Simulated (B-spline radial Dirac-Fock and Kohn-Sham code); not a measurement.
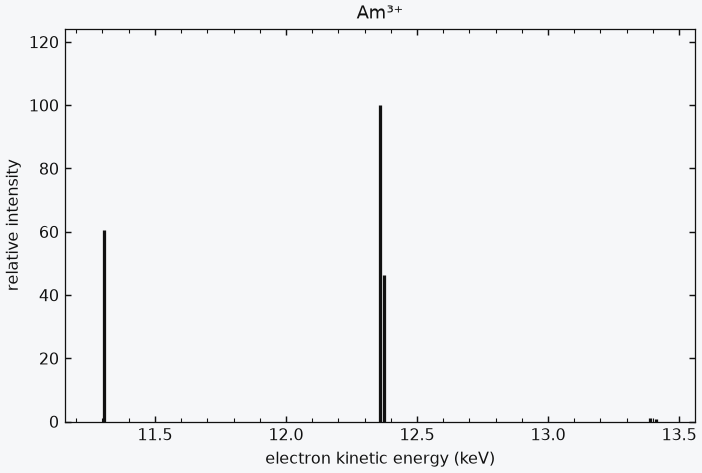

Fig. 1. The Auger multiplet of an L2 hole with both final holes in M23, as sticks. Kinetic energies count from the vacuum level; very weak lines are left out. Lines are named by their largest jj component, which in light atoms can differ from the customary names. It refers to Am³⁺, configuration [Rn] 5f6. Method: Dirac–Fock ΔSCF energies in intermediate coupling of the two holes, Coulomb rates, valence shells as spectators (computed with a B-spline radial atomic code).

The strongest line is L2-M2M3 J=2 at 12.360 keV (48 % of the multiplet), followed by L2-M2M2 J=0 at 11.305 keV (29 %), L2-M2M3 J=1 at 12.373 keV (22 %), L2-M3M3 J=0 at 13.388 keV (0.59 %). The lines shown span 11.31 keV to 13.41 keV.
